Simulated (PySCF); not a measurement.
```xyz
14

C     2.3011   -0.2990    0.2218
C     0.8026   -0.2508    0.1230
C     0.1975    0.9209   -0.2954
C    -1.1699    1.0954   -0.4255
C    -2.0812    0.0902   -0.1431
C    -1.7067   -1.1637    0.2883
P    -0.0783   -1.6962    0.5501
H     2.7549   -0.0938   -0.7478
H     2.6613    0.4538    0.9229
H     2.6355   -1.2772    0.5612
H     0.8421    1.7583   -0.5367
H    -1.5412    2.0539   -0.7603
H    -3.1357    0.3014   -0.2674
H    -2.4828   -1.8936    0.4869
```

Geometry: GFN2-xTB.

The calculation used PBE0/pcSseg-1, SCF density, gas phase, non-relativistic (PySCF 2.14.0).

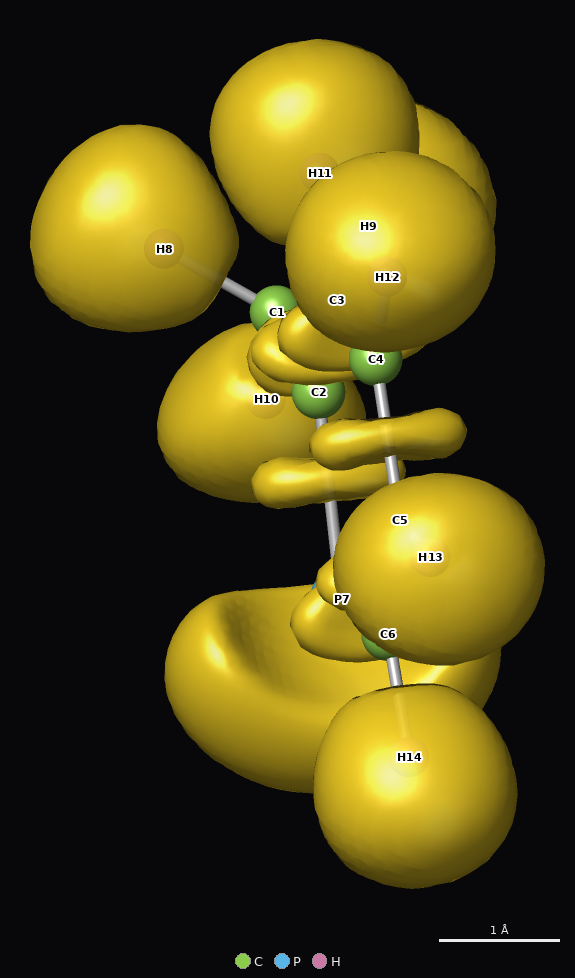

C$_{6}$H$_{7}$P (SMILES Cc1ccccp1). Isosurface of the electron localisation function at 0.85 (yellow), seen at an oblique angle. Only the valence region is drawn (cores and ρ < 0.01 e/Å³ removed).

### Where are the electrons localised?

The surface consists of five regions between bonded C–C atoms (shared pairs), two regions between bonded C–P atoms (shared pairs), seven regions around hydrogen nuclei and one lobe on P, pointing away from the bonds (lone pairs). Profiles from the grid: C–C (1.38 Å): the ELF peaks at about 0.95 between the atoms, as expected for localised, covalent bonding. C–P (1.73 Å): the ELF peaks at about 0.95 between the atoms, as expected for a covalent bond.

Cost: the PBE0/pcSseg-1 NMR shielding run behind this (14 atoms in its input) took 20 s of wall time on one thread of Arm Neoverse V2, with a peak memory of 0.73 GiB. The host was shared with other jobs.
